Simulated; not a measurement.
# RbB2Ru: one candidate of a structure search, part 2 of 2

Aim: relax a trial structure of RbB2Ru and see where it ends.

DFT PBE, scalar-relativistic, plane waves, PAW. The steps go on from the part before.

## (4) Spin check on a coarse mesh

Input file input.yaml:

```yaml
crystal:
  lattice:
    - [4.0235150229, 0.0, 0.0]
    - [0.0, 4.0235150229, 0.0]
    - [0.0, 0.0, 6.2163073999]
  atoms:
    - { symbol: Rb, position: [0.5, 0.5, 0.5] }
    - { symbol: B, position: [0.0, 0.5, 0.0] }
    - { symbol: B, position: [0.5, 0.0, 0.0] }
    - { symbol: Ru, position: [0.5, 0.5, 0.0], spin: 1.0 }
basis:
  ecutwfc: 420
kpoints:
  mp_grid: { grid: [4, 4, 4] }
hamiltonian:
  xc: pbe
scf:
  occupations: { method: gaussian, width: 0.1 }
  lower_state_search: "off"
output:
  forces: true
  stress: true
  eigenvalues: true
  populations: true
magnetization:
  spin_polarized: true
```

Command:

```sh
$ dft run input.yaml --threads 1 --pin off --max-ram 2560MiB --backend cpu --events-out ev --progress --plain --runs-dir out
```

Output:

```text
[... 55 lines left out ...]
SCF 1 converged in 18 iterations: F = -9454.248701 eV  dr2 = 1.29e-10
SCF converged after 18 iterations
Magnetization: 0.2729 μB (15.6365 up, 15.3635 down)
Absolute magnetization: 0.2729 μB (∫|ρ↑−ρ↓|, with the PAW one-centre terms)
Spin contamination: 0.0013 ħ² per cell (⟨S²⟩ above its minimum at these occupations)
Per-site moments (μB) at R_I (Å): [(0.011197806457229668, 1.2821134012293751), (0.02074478601664307, 0.8298499734731251), (0.020744786016643244, 0.8298499734731251), (0.06690721212796488, 0.8298499734731251)]
Free energy (F): -9454.248701 eV
Harris-Foulkes:  -9454.248701 eV  (|F-HF|=7.28e-12)
Internal energy: -9454.229047 eV  (E = F + TS)
E sigma→0 (E₀):  -9454.238874 eV
Entropy (-TS):   -0.019655 eV (-4.914 meV/atom)
Fermi energy:    5.541887 eV
--- Per-component energies (eV) ---
  E_band       = -395.449215
  E_kinetic    = 789.825887
  E_local      = -3675.691903  (includes V_loc(G=0)·N_el)
  E_nonlocal   = 545.729251
  E_hartree    = 1327.546274
  E_xc         = -380.180450
  E_vxc        = -445.377819  (∫ρ·V_xc dr)
  E_paw        = -6236.419865  (= ΣΔE_a)
  E_vpaw       = -265.026504  (= ΣTr[D̂ρ^β])
  E_aug_tail   = -0.000173  (compensation charges beyond the density's cutoff)
  E_ewald      = -1825.038066
  E_smearing   = -0.019655  (= −TS)
  E_closure    = 0.000000  (closes the sum)
  Σ components = -9454.248701   (vs F -9454.248701, Δ=0.00e0)
--- Forces (eV/Å), atoms counted from 1 ---
  atom   1  Rb     0.00000000     0.00000000     0.00000000
  atom   2  B      0.00000000    -0.00000000     0.00000000
  atom   3  B     -0.00000000     0.00000000     0.00000000
  atom   4  Ru     0.00000000     0.00000000     0.00000000
  max |Σ_I F_I| component: 1.13e-28 eV/Å
--- Stress (GPa, compression-positive) ---
        0.020114       0.000000       0.000000
        0.000000       0.020114       0.000000
        0.000000       0.000000       0.046671
  P = ⅓ Tr σ = 0.0290 GPa (0.290 kbar)
--- Band table (eV; the first three rows and the last of 36) ---
  k-point 0 ↑: bands = ["-66.3251", "-36.5495", "-36.5495", "-36.1479", "-22.1376", "-6.2088", "-6.1366", "-6.1366", "-2.4407", "-0.4480", "4.0683", "4.2743", "4.4858", "4.4858", "4.6154", "5.6145", "5.6145", "6.9683", "8.1129", "9.2424"]
  k-point 1 ↑: bands = ["-66.3251", "-36.5495", "-36.5495", "-36.1479", "-22.1364", "-6.2576", "-6.1377", "-6.1377", "-2.3716", "-0.4455", "3.8235", "4.2748", "4.5287", "4.5287", "4.8076", "5.5830", "5.5830", "7.4449", "7.8112", "9.7901"]
  k-point 2 ↑: bands = ["-66.3251", "-36.5495", "-36.5495", "-36.1479", "-22.1352", "-6.3050", "-6.1387", "-6.1387", "-2.3038", "-0.4430", "3.6226", "4.2753", "4.5748", "4.5748", "5.0125", "5.5482", "5.5482", "7.6132", "7.9352", "9.9914"]
  k-point 17 ↓: bands = ["-66.2606", "-36.4902", "-36.4902", "-36.0510", "-22.0769", "-6.4774", "-6.4774", "-6.1422", "1.1624", "1.1624", "1.3678", "1.3996", "1.8123", "3.1019", "3.1019", "5.9603", "8.0029", "8.8484", "9.5106", "9.7912"]
--- Löwdin populations: 4 sites ---
  site symbol       q [e]    m [muB]
     0     Rb      8.2191     0.0060
     1      B      3.3432     0.0633
     2      B      3.3432     0.0633
     3     Ru     15.9852     0.1337
  spilling = 0.003526 (of n_electrons = 31.000000)
```

It took 8 s on 1 thread of Arm Neoverse V2, shared host; peak memory 0.37 GiB.

By site:

| atom | moment in the atom's sphere (μB) | Löwdin electrons |
| --- | --- | --- |
| Rb1 | 0.01 | 8.22 |
| B2 | 0.02 | 3.34 |
| B3 | 0.02 | 3.34 |
| Ru4 | 0.07 | 15.99 |

The same cell is solved with trial moments on Ru. The largest site moment that stays is 0.07 μB and the cell's total 0.27 μB. The workflow keeps spin only above 0.25 μB on a site, so the next run goes without spin.

## (5) Relaxation on the finer mesh

The end of the coarse run is made exact in the group found at a tolerance of 0.06 Å and reduced to its primitive cell.

Input file input.yaml:

```yaml
crystal:
  lattice:
    - [4.0235150229, 0.0, 0.0]
    - [0.0, 4.0235150229, 0.0]
    - [0.0, 0.0, 6.2163073999]
  atoms:
    - { symbol: Rb, position: [0.5, 0.5, 0.5] }
    - { symbol: B, position: [0.0, 0.5, 0.0] }
    - { symbol: B, position: [0.5, 0.0, 0.0] }
    - { symbol: Ru, position: [0.5, 0.5, 0.0] }
basis:
  ecutwfc: 420
kpoints:
  mp_grid: { grid: [12, 12, 8] }
hamiltonian:
  xc: pbe
scf:
  occupations: { method: gaussian, width: 0.1 }
output:
  forces: true
  stress: true
  eigenvalues: true
  write_density: true
  write_potential: true
  elf: true
  volumetric_format: npy
relax:
  adjacent_minimum: "off"
  f_tol: 0.01
  max_steps: 80
  cell: { stress_tol: 0.05 }
```

Command:

```sh
$ dft run input.yaml --threads 1 --pin off --max-ram 2560MiB --backend cpu --events-out ev --progress --plain --runs-dir out
```

Output:

```text
Warning: RAYON_NUM_THREADS=1 ignored (pool sized by the plan → 1); use --threads N
[... 10 set-up lines as earlier in the session ...]
Crystal: 4 atoms, lattice volume = 100.634 Å³
Basis set: ecut = 420 eV, 1973 PW (Γ), exchange–correlation on 54×54×90 points (8 copies of the dense FFT grid, shifted against one another)
Bands: 20, of which v1, the nominal top of the filled ones, is band 16 counted from 1 (15 counted from 0)
[... 1 set-up line as earlier in the session ...]
Space group: P4/mmm (ITA 123), of the structure as read, at distance tolerance 4.7e-5 Å
k-points: 140 of 1152
[... 10 set-up lines as earlier in the session ...]
SCF iter   1: F=—  HF=-9454.230266 eV  |F-HF|=—  |Δ(HF+E_count)|=         —  Δρ=9.08e-3  dr2=5.68e-2  ethr=1.77e-3  ⟨swp⟩=6.1  Hψ=14176  notcnv=0
preconditioner: auto → LDOS  [metal: Δε(μ)=0.005 eV  Ē_g=8.050 eV  σ=0.100 eV  W_gap=0.03  n_scr=20 (ndim 8)  ℏωp=17.0 eV  f_vac=0.150  D(μ)=2.20/eV (n_scr^D=14)  β→1.0]
SCF iter   2: F=—  HF=-9454.221573 eV  |F-HF|=—  |Δ(HF+E_count)|=   8.69e-3  Δρ=4.45e-3  dr2=1.04e-2  ethr=1.83e-4  ⟨swp⟩=2.3  Hψ=6590  notcnv=0  defer=7
SCF iter   3: F=—  HF=-9454.218784 eV  |F-HF|=—  |Δ(HF+E_count)|=   2.79e-3  Δρ=8.89e-4  dr2=1.20e-3  ethr=3.36e-5  ⟨swp⟩=2.0  Hψ=4923  notcnv=0  defer=7
SCF iter   4: F=—  HF=-9454.218701 eV  |F-HF|=—  |Δ(HF+E_count)|=   8.28e-5  Δρ=3.92e-4  dr2=1.95e-4  ethr=3.86e-6  ⟨swp⟩=2.0  Hψ=3690  notcnv=0  defer=7
SCF iter   5: F=—  HF=-9454.218700 eV  |F-HF|=—  |Δ(HF+E_count)|=   1.55e-6  Δρ=7.95e-5  dr2=9.95e-6  ethr=6.29e-7  ⟨swp⟩=2.1  Hψ=4022  notcnv=0  defer=7
SCF iter   6: F=—  HF=-9454.218742 eV  |F-HF|=—  |Δ(HF+E_count)|=   4.26e-5  Δρ=1.74e-5  dr2=6.54e-7  ethr=3.21e-8  ⟨swp⟩=2.0  Hψ=4667  notcnv=0  defer=6
SCF iter   7: F=-9454.218742 eV  HF=-9454.218742 eV  |F-HF|=2.80e-8  |Δ(HF+E_count)|=   1.12e-8  Δρ=5.01e-6  dr2=3.86e-8  ethr=3.23e-10  ⟨swp⟩=11.1  Hψ=22457  notcnv=0
SCF 1 converged in 7 iterations: F = -9454.218742 eV  dr2 = 3.86e-8
relax step   1: F+E_penalty+E_count = -9454.21874243 eV  Δ(F+E_penalty+E_count) = +0.000e0 eV  max|allowed force component| = 6.390e-29 eV/Å  Δτ_max = 0.0000 Å  P = -0.259 GPa  Ω = 100.634 Å³  (7 SCF iters, dr2 threshold 1.00e-7 eV, accepted)
Crystal: 4 atoms, lattice volume = 100.721 Å³
Basis set: ecut = 420 eV, 1965 PW (Γ), exchange–correlation on 54×54×90 points (8 copies of the dense FFT grid, shifted against one another)
[... 2 set-up lines as earlier in the session ...]
iter 1 solved again at ethr=5.97e-7 eV; its pass at ethr=3.10e-3 eV (dr2=1.85e-4 eV) is discarded
SCF iter   1: F=—  HF=-9454.221288 eV  |F-HF|=—  |Δ(HF+E_count)|=         —  Δρ=3.43e-4  dr2=1.19e-4  ethr=5.97e-7  ⟨swp⟩=2.7  Hψ=18403  notcnv=0
preconditioner: auto → LDOS  [metal: Δε(μ)=0.011 eV  Ē_g=8.076 eV  σ=0.100 eV  W_gap=0.06  n_scr=20 (ndim 8)  ℏωp=17.0 eV  f_vac=0.150  D(μ)=2.33/eV (n_scr^D=16)  β→1.0]
SCF iter   2: F=—  HF=-9454.221320 eV  |F-HF|=—  |Δ(HF+E_count)|=   3.23e-5  Δρ=1.84e-4  dr2=3.82e-5  ethr=3.84e-7  ⟨swp⟩=2.0  Hψ=3860  notcnv=0
SCF iter   3: F=—  HF=-9454.221314 eV  |F-HF|=—  |Δ(HF+E_count)|=   5.61e-6  Δρ=8.30e-5  dr2=8.98e-6  ethr=1.23e-7  ⟨swp⟩=2.0  Hψ=3967  notcnv=0
SCF iter   4: F=-9454.221313 eV  HF=-9454.221314 eV  |F-HF|=1.79e-7  |Δ(HF+E_count)|=   7.29e-7  Δρ=2.18e-5  dr2=3.69e-7  ethr=1.29e-9  ⟨swp⟩=8.8  Hψ=21402  notcnv=0
SCF 2 converged in 4 iterations: F = -9454.221313 eV  dr2 = 3.69e-7
relax step   2: F+E_penalty+E_count = -9454.22131342 eV  Δ(F+E_penalty+E_count) = -2.571e-3 eV  max|allowed force component| = 1.839e-29 eV/Å  Δτ_max = 0.0000 Å  P = -0.065 GPa  Ω = 100.721 Å³  energy of the carried Pulay correction = +1.042e-5 eV  (4 SCF iters, dr2 threshold 4.00e-7 eV, accepted)
Crystal: 4 atoms, lattice volume = 100.910 Å³
iter 1 solved again at ethr=6.92e-7 eV; its pass at ethr=3.10e-3 eV (dr2=2.15e-4 eV) is discarded
SCF iter   1: F=—  HF=-9454.221700 eV  |F-HF|=—  |Δ(HF+E_count)|=         —  Δρ=2.22e-4  dr2=3.32e-5  ethr=6.92e-7  ⟨swp⟩=3.1  Hψ=17456  notcnv=0
preconditioner: auto → LDOS  [metal: Δε(μ)=0.020 eV  Ē_g=8.083 eV  σ=0.100 eV  W_gap=0.11  n_scr=20 (ndim 8)  ℏωp=16.9 eV  f_vac=0.150  D(μ)=2.31/eV (n_scr^D=16)  β→1.0]
SCF iter   2: F=—  HF=-9454.221735 eV  |F-HF|=—  |Δ(HF+E_count)|=   3.53e-5  Δρ=8.96e-5  dr2=4.44e-6  ethr=1.07e-7  ⟨swp⟩=2.0  Hψ=4983  notcnv=0
SCF iter   3: F=—  HF=-9454.221735 eV  |F-HF|=—  |Δ(HF+E_count)|=   6.12e-7  Δρ=2.15e-5  dr2=3.02e-7  ethr=1.43e-8  ⟨swp⟩=2.0  Hψ=4921  notcnv=0
SCF iter   4: F=-9454.221735 eV  HF=-9454.221735 eV  |F-HF|=4.23e-8  |Δ(HF+E_count)|=   8.86e-8  Δρ=7.62e-6  dr2=6.62e-8  ethr=4.36e-10  ⟨swp⟩=10.4  Hψ=21157  notcnv=0
SCF 3 converged in 4 iterations: F = -9454.221735 eV  dr2 = 6.62e-8
relax step   3: F+E_penalty+E_count = -9454.22173455 eV  Δ(F+E_penalty+E_count) = -4.211e-4 eV  max|allowed force component| = 3.629e-29 eV/Å  Δτ_max = 0.0000 Å  P = +0.000 GPa  Ω = 100.910 Å³  energy of the carried Pulay correction = -2.422e-5 eV  (4 SCF iters, dr2 threshold 1.35e-7 eV, accepted)
Initial wavefunctions: pseudopotential atomic-orbital guess (no wavefunctions were taken with the density)
iter 1 solved again at ethr=2.12e-7 eV; its pass at ethr=3.10e-3 eV (dr2=6.56e-5 eV) is discarded
SCF iter   1: F=—  HF=-9454.221739 eV  |F-HF|=—  |Δ(HF+E_count)|=         —  Δρ=1.61e-5  dr2=1.00e-7  ethr=2.12e-7  ⟨swp⟩=3.6  Hψ=22836  notcnv=0
SCF iter   2: F=—  HF=-9454.221772 eV  |F-HF|=—  |Δ(HF+E_count)|=   3.37e-5  Δρ=8.40e-6  dr2=8.92e-8  ethr=3.23e-10  ⟨swp⟩=2.8  Hψ=5671  notcnv=0
SCF iter   3: F=—  HF=-9454.221772 eV  |F-HF|=—  |Δ(HF+E_count)|=  3.18e-10  Δρ=1.97e-6  dr2=3.91e-9  ethr=2.88e-10  ⟨swp⟩=2.0  Hψ=3667  notcnv=0
SCF iter   4: F=—  HF=-9454.221772 eV  |F-HF|=—  |Δ(HF+E_count)|=   5.43e-9  Δρ=6.59e-7  dr2=6.50e-10  ethr=1.26e-11  ⟨swp⟩=2.0  Hψ=4467  notcnv=0
SCF iter   5: F=—  HF=-9454.221772 eV  |F-HF|=—  |Δ(HF+E_count)|=  6.73e-11  Δρ=2.29e-7  dr2=4.70e-11  ethr=2.10e-12  ⟨swp⟩=2.4  Hψ=4482  notcnv=0
SCF iter   6: F=-9454.221772 eV  HF=-9454.221772 eV  |F-HF|=1.82e-12  |Δ(HF+E_count)|=  2.91e-11  Δρ=5.10e-8  dr2=2.33e-12  ethr=1.00e-12  ⟨swp⟩=6.4  Hψ=13772  notcnv=0
SCF 4 converged in 6 iterations: F = -9454.221772 eV  dr2 = 2.33e-12
relax step   4: F+E_penalty+E_count = -9454.22177237 eV  Δ(F+E_penalty+E_count) = -3.782e-5 eV  max|allowed force component| = 8.677e-30 eV/Å  Δτ_max = 0.0000 Å  P = +0.002 GPa  Ω = 100.910 Å³  stress off target by 4.56e-3 GPa  SCF on the basis re-selected at this cell (its energy is not comparable with the rows above)  (6 SCF iters)
basis re-selected at this cell: Δ(F+E_penalty+E_count) = -3.782e-5 eV, ΔP = +0.001 GPa vs the last step (what re-selecting the basis moved, of the pressure what is left beyond the Pulay correction that the steps carried, after the strain that the cell walked since its last selection, with what the two solves' SCF thresholds leave and, on support functions, any second-order correction that the steps lacked; it is no measure of the basis error at this ecutwfc). This SCF's stress stands 4.56e-3 GPa from its target on what of the cell is left free (relax.cell.stress_tol is 5.00e-2 GPa) and its largest allowed force component is 8.68e-30 eV/Å (relax.f_tol is 1.00e-2 eV/Å): within both
SCF converged after 6 iterations
Free energy (F): -9454.221772 eV
Harris-Foulkes:  -9454.221772 eV  (|F-HF|=1.82e-12)
Internal energy: -9454.210230 eV  (E = F + TS)
E sigma→0 (E₀):  -9454.216001 eV
Entropy (-TS):   -0.011542 eV (-2.886 meV/atom)
Fermi energy:    5.655037 eV
--- Per-component energies (eV) ---
  E_band       = -396.756442
  E_kinetic    = 790.169710
  E_local      = -3685.654424  (includes V_loc(G=0)·N_el)
  E_nonlocal   = 545.705966
  E_hartree    = 1331.736225
  E_xc         = -380.169774
  E_vxc        = -445.361226  (∫ρ·V_xc dr)
  E_paw        = -6236.469611  (= ΣΔE_a)
  E_vpaw       = -265.088822  (= ΣTr[D̂ρ^β])
  E_aug_tail   = -0.000176  (compensation charges beyond the density's cutoff)
  E_ewald      = -1819.528147
  E_smearing   = -0.011542  (= −TS)
  E_closure    = -0.000000  (closes the sum)
  Σ components = -9454.221772   (vs F -9454.221772, Δ=0.00e0)
--- Forces (eV/Å), atoms counted from 1 ---
  atom   1  Rb     0.00000000     0.00000000     0.00000000
  atom   2  B      0.00000000    -0.00000000     0.00000000
  atom   3  B     -0.00000000     0.00000000     0.00000000
  atom   4  Ru     0.00000000     0.00000000     0.00000000
  max |Σ_I F_I| component: 1.77e-29 eV/Å
--- Stress (GPa, compression-positive) ---
        0.000048       0.000000       0.000000
        0.000000       0.000048       0.000000
        0.000000       0.000000       0.004564
  P = ⅓ Tr σ = 0.0016 GPa (0.016 kbar)
--- Band table (eV; the first three rows and the last of 140) ---
  k-point 0: bands = ["-66.3271", "-36.5833", "-36.5833", "-36.0920", "-22.1853", "-6.2324", "-6.1853", "-6.1853", "-2.4667", "-0.4938", "4.1478", "4.2320", "4.5095", "4.5095", "4.5823", "5.6274", "5.6274", "6.9134", "8.1358", "9.2208"]
  k-point 1: bands = ["-66.3271", "-36.5833", "-36.5833", "-36.0920", "-22.1850", "-6.2451", "-6.1855", "-6.1855", "-2.4478", "-0.4932", "4.0349", "4.2321", "4.5205", "4.5205", "4.6746", "5.6191", "5.6191", "7.0456", "8.0291", "9.3908"]
  k-point 2: bands = ["-66.3271", "-36.5833", "-36.5833", "-36.0921", "-22.1843", "-6.2753", "-6.1861", "-6.1861", "-2.4026", "-0.4916", "3.8345", "4.2324", "4.5479", "4.5479", "4.8446", "5.5986", "5.5986", "7.3638", "7.8400", "9.7602"]
  k-point 139: bands = ["-66.3276", "-36.5795", "-36.5795", "-36.0904", "-22.1312", "-6.5392", "-6.5392", "-6.1767", "1.1236", "1.1236", "1.2632", "1.2698", "1.7165", "3.0199", "3.0199", "5.8175", "7.9385", "8.8264", "9.4137", "9.7970"]
--- Relaxed structure (3 steps of the walk, 3 accepted, 1 SCFs on fresh bases) ---
  F+E_penalty+E_count = -9454.22177237 eV   max|allowed force component| = 8.677e-30 eV/Å   (the final SCF, on the basis selected at the relaxed cell)
  cell:  # Å, volume = 100.9104 Å³
    - [4.009678164211781, 1.2494708559823821e-34, 0.0]
    - [1.2494708559823821e-34, 4.009678164211781, 0.0]
    - [0.0, 0.0, 6.276490166860924]
  atoms:
    - { symbol: Rb, position: [0.5, 0.5, 0.5] }
    - { symbol: B, position: [-1.9983475428480537e-36, 0.5, 0.0] }
    - { symbol: B, position: [0.5, -2.819306109427449e-37, 0.0] }
    - { symbol: Ru, position: [0.5, 0.5, 0.0] }
```

It took 61 s on 1 thread of Arm Neoverse V2, shared host; peak memory 0.52 GiB.

Step by step:

```csv
step,E - E(step 1) (eV/cell),largest force component (eV/Å),pressure (GPa),volume (Å³)
1,0.0000,0.0000,-0.26,100.63
2,-0.0026,0.0000,-0.06,100.72
3,-0.0030,0.0000,0.00,100.91
4,-0.0030,0.0000,0.00,100.91
```

Step 1 is the start. Step 4 repeats the geometry before it on a plane-wave basis chosen anew for that cell, so its energy need not be comparable with the rows above.

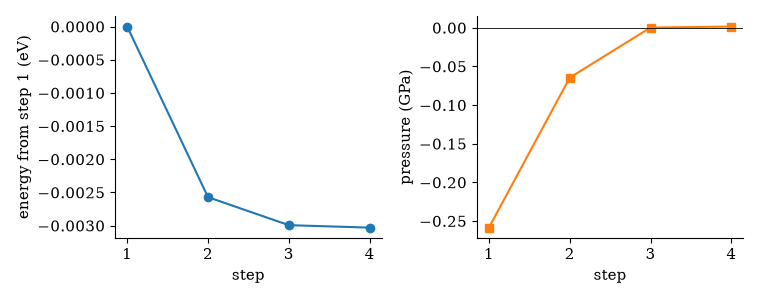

Energy and pressure along the relaxation.

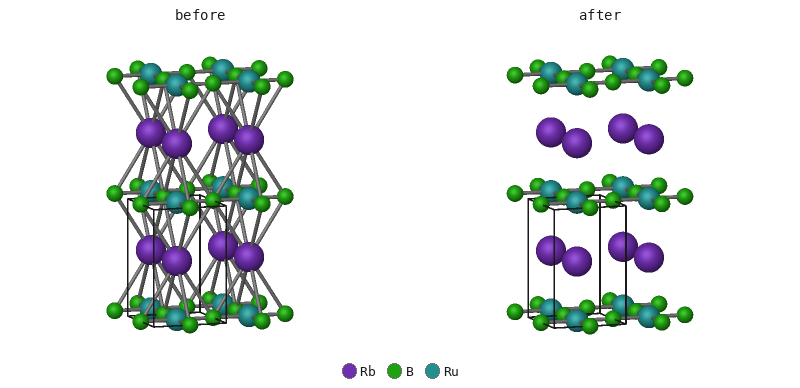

Before and after, at one scale. The change is too small to see at this scale.

|  | before | after | change |
| --- | --- | --- | --- |
| a (Å) | 4.024 | 4.010 | -0.3 % |
| b (Å) | 4.024 | 4.010 | -0.3 % |
| c (Å) | 6.216 | 6.276 | +1.0 % |
| volume (Å³/atom) | 25.16 | 25.23 | +0.3 % |
| shortest distance (Å) | 2.012 | 2.005 | -0.3 % |
| space group (0.01 Å) | P4/mmm | P4/mmm | same |

Forces and stress were held to the start's 16 operations: a distortion of lower symmetry was not tested.

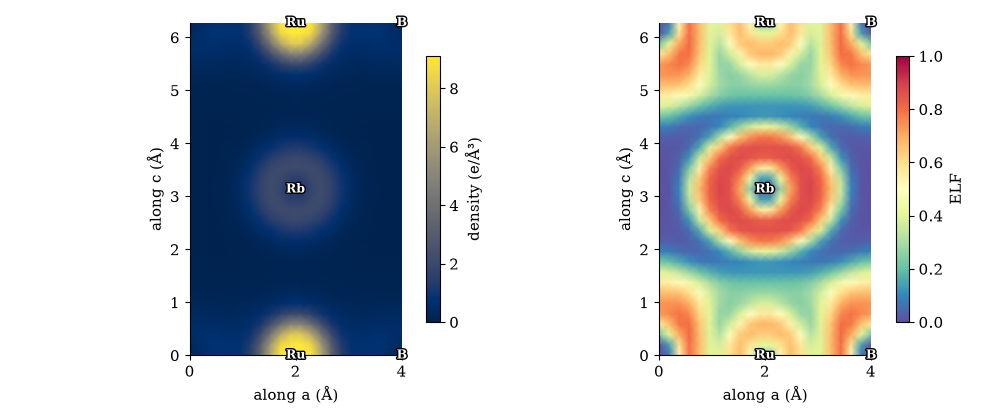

Density (left) and ELF (right) in a lattice plane of the grid's cell (edges 4.01 and 6.28 Å, at 0.500 of the third edge), which holds Rb and B and Ru. Only atoms in the plane are labelled. Both are smooth fields of the valence electrons: close to the nuclei they are not physical.

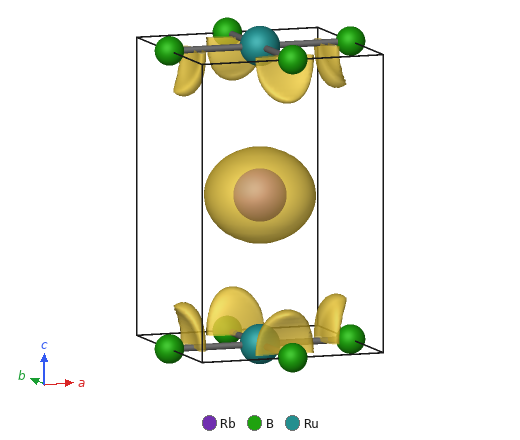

Surface of ELF = 0.75, drawn in one cell.

Outside the cores ELF peaks at 0.81 beside B, off the lines to its neighbours, 0.7 Å from B.

## (6) Outcome

The summary covers parts 1 to 2. Changes of volume or cell count from the first structure of part 1.

| quantity | value |
| --- | --- |
| symmetry at the end (tolerance 0.05 Å) | space group P4/mmm (No. 123) |
| conventional cell | a = 4.010 Å, b = 4.010 Å, c = 6.276 Å, α = 90.00°, β = 90.00°, γ = 90.00° |
| volume | 25.23 Å³/atom |
| energy over the elements | +0.91 eV/atom |
| gap on the mesh | none (metal) |

In words: The space group P4/mmm (No. 123) is kept, and the volume per atom grows by 22.9 % from the first guess. With a positive formation energy it can't be a ground state. No finished test with a distortion of lower symmetry is shown, so the end may be a saddle point. Other magnetic orders were not searched.
